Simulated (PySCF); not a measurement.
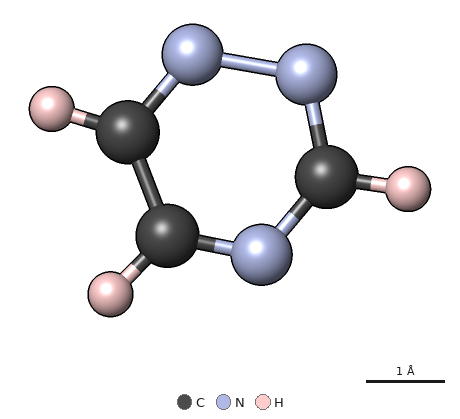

Starting structure of C3H3N3. Style: ball-and-stick. Shown face on.

The start comes from MMFF94s. Its atoms were then displaced at random by about 0.03 Å.

The calculation used PBE0-D3(BJ)/def2-SVP geometry optimisation, gas phase in PySCF.

```xyz
9

C    -0.7306   -0.7916    0.0587
C    -1.0750    0.6197    0.0008
N    -0.1146    1.5189   -0.0767
N     1.3188    1.0679   -0.0802
C     1.4148   -0.2927   -0.0612
N     0.4494   -1.1941    0.0216
H    -1.5610   -1.4532    0.0937
H    -2.0154    1.0501    0.0059
H     2.4461   -0.5943    0.0119
```

Q: What does the optimiser find from here?

A: The atom that moves furthest after the best rigid fit is N4 (0.11 Å). By element the largest moves are N 0.11 Å, C 0.06 Å, H 0.05 Å. Among the contacts that change: N3–N4 1.503 → 1.317 Å, C1–N6 1.247 → 1.322 Å, C2–H8 1.034 → 1.094 Å, C1–C2 1.454 → 1.398 Å. Among the angles between lasting bonds that change: N3–N4–C5 111.5° → 118.5°, C2–C1–H7 114.9° → 121.5°, C1–C2–H8 128.3° → 122.2°. Over 8 geometry steps the energy falls by 21.4 kcal/mol.

History of the run:

```json
{"step": "0", "E − E(0), kcal/mol": "0.00"}
{"step": "1", "E − E(0), kcal/mol": "-16.06"}
{"step": "2", "E − E(0), kcal/mol": "-17.58"}
{"step": "3", "E − E(0), kcal/mol": "-20.40"}
{"step": "4", "E − E(0), kcal/mol": "-20.87"}
{"step": "5", "E − E(0), kcal/mol": "-21.36"}
{"step": "6", "E − E(0), kcal/mol": "-21.37"}
{"step": "7", "E − E(0), kcal/mol": "-21.39"}
{"step": "8", "E − E(0), kcal/mol": "-21.39"}
```

The structure at the end:

```xyz
9

C    -0.7686   -0.7502    0.0468
C    -1.0172    0.6245   -0.0080
N    -0.0232    1.5010   -0.0681
N     1.2146    1.0519   -0.0754
C     1.4130   -0.2613   -0.0222
N     0.4726   -1.2046    0.0401
H    -1.5860   -1.4793    0.0961
H    -2.0315    1.0345   -0.0038
H     2.4591   -0.5858   -0.0311
```

After the run, drawn alike:

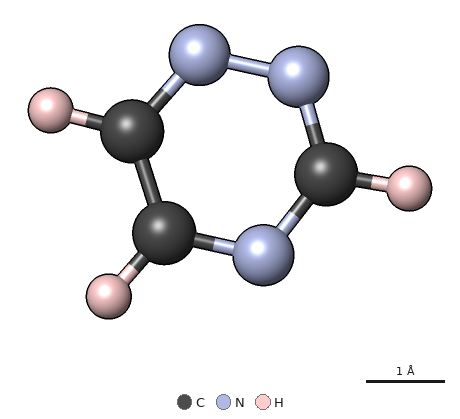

Timing: the PBE0-D3(BJ)/def2-SVP geometry optimisation behind this (9 atoms in its input) took 28 s of wall time on one thread of Intel Xeon 6975P-C, with a peak memory of 0.4 GiB. The host was shared, so the time is rough.
